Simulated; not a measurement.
# 63SiO₂–17ZnO–10K₂O–10CaO (mol %) glass: a cell of the computed structure

A 63SiO₂–17ZnO–10K₂O–10CaO (mol %) glass at 2.71 g/cm³. 142 atoms were held at 4000 K as a melt, then quenched to 300 K at 200 K/ps, with the pair potential of Pedone and co-workers (2006). After that cell and atoms were relaxed with PBE, which took the density from 2.79 to 2.71 g/cm³. The frame is the periodic cell; solids at its faces reach over the edge.

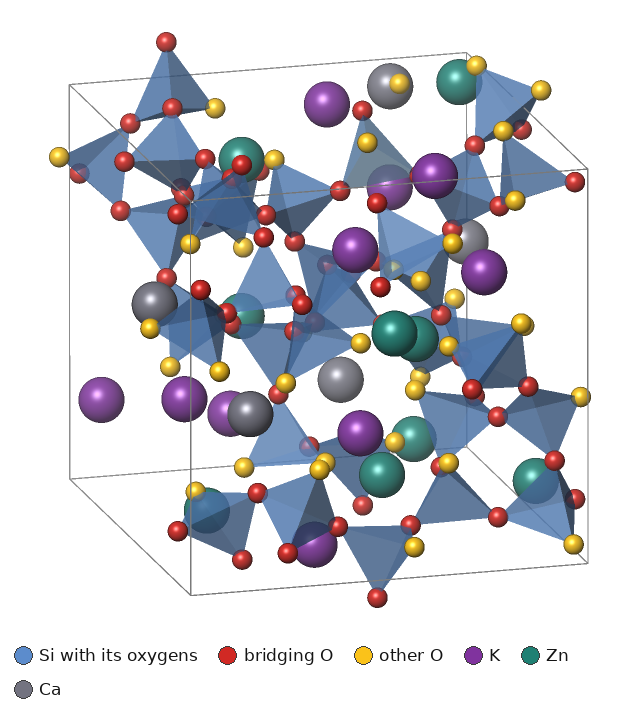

Each solid has a Si atom inside and that atom's oxygens at its corners. 48 of the 85 oxygens (red) bridge: they belong to two or more such atoms. The other 37 (yellow) don't. Neighbouring polyhedra share one corner each, never an edge.

Measured cost: 24 min on 4 threads of Arm Neoverse V1, shared host (cell relaxation, PBE, K10Ca5Zn9Si33O85, 142 atoms, k-mesh 1×1×1, cutoff 420 eV).
